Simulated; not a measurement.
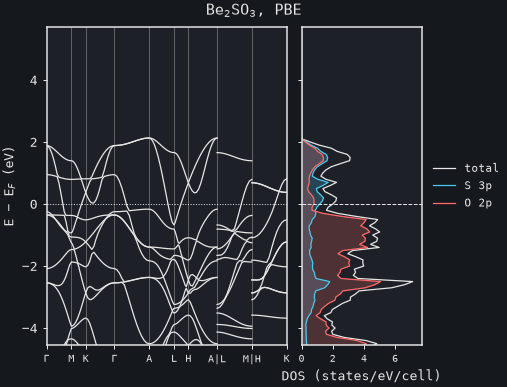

Band structure and density of states. Energies are counted from the Fermi level. The partial curves are projected on Löwdin-orthogonalised atomic shells.

> Which Bravais lattice do the labels of the path belong to?

A hexagonal (primitive) lattice: the path Γ–M–K–Γ–A–L–H–A|L–M|H–K runs through the special points of its Brillouin zone.

The material is Be2SO3, space group P6/mmm, 6 atoms in the cell.

Level of theory: DFT PBE, scalar-relativistic, plane waves, PAW, no spin polarisation, 12×12×12 k mesh, Gaussian smearing of 0.1 eV.

> Metal, semiconductor or insulator?

A metal: 2 bands cross the Fermi level along this path.

> What carries the states at the Fermi level?

By projected weight, the states within 0.3 eV of the Fermi level are S 3p (55 %) and O 2p (40 %).

The structure is an invented one, so it need not be a known or stable phase.

The PBE single point behind this (6 atoms in its input) took 2.4 min of wall time on one thread of Intel Xeon at 2.5 GHz (Skylake/Cascade Lake), with a peak memory of 0.57 GiB. The host was shared, so the time is rough. The program was a development build.
